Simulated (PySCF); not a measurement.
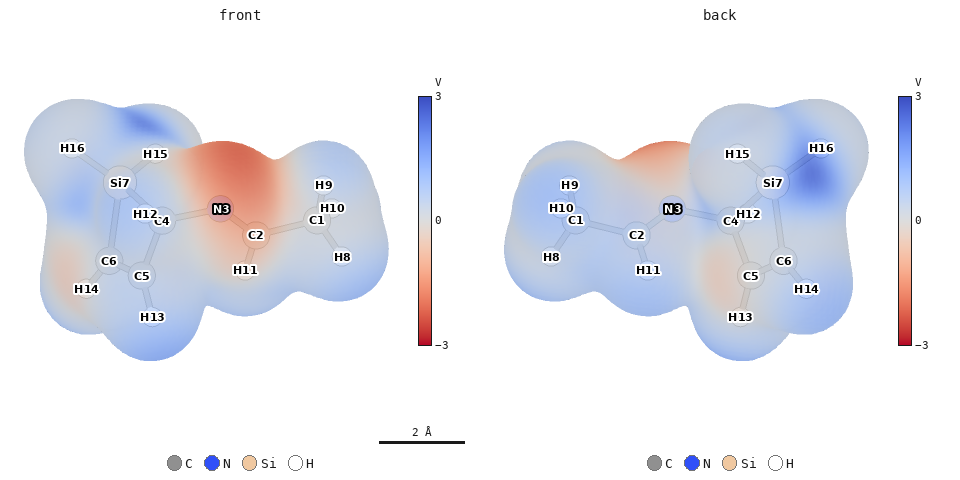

*C$_{5}$H$_{9}$NSi. The electrostatic potential painted on the density surface at 0.004 e/bohr³, seen from the front and from behind; the colour scale runs from red (negative) to blue (positive).*

Geometry: GFN2-xTB.

The calculation used PBE0/def2-SVPD, SCF density, gas phase in PySCF.

```xyz
16

C     2.8052   -0.1927   -0.0069
C     1.3332   -0.3600    0.1426
N     0.6926    0.3072    0.9952
C    -0.7116    0.2072    1.1340
C    -1.4506   -0.9655    0.5254
C    -2.3103   -0.4305   -0.3455
Si   -1.7749    1.3538   -0.0428
H     3.3103   -1.1429    0.1621
H     3.1686    0.5429    0.7044
H     3.0391    0.1329   -1.0201
H     0.8634   -1.0888   -0.5350
H    -0.9341    0.3331    2.1976
H    -1.2867   -2.0027    0.7827
H    -3.0296   -0.9562   -0.9549
H    -1.0040    2.0136   -1.0927
H    -2.7181    2.2577    0.6101
```

> Which sites attract a positive test charge, and which a negative one?

A positive charge is drawn to the negative regions and a negative charge to the positive ones. The most negative region (about −2.1 V) lies over N3, the most positive (about +2.2 V) over Si7. N3 is a likely acceptor of a hydrogen bond.

Time and hardware: the TDDFT PBE0/def2-SVPD run behind this (16 atoms in its input) took 71 s of wall time on one thread of Arm Neoverse N1, with a peak memory of 0.85 GiB. The host was shared with other jobs, which can slow a run.
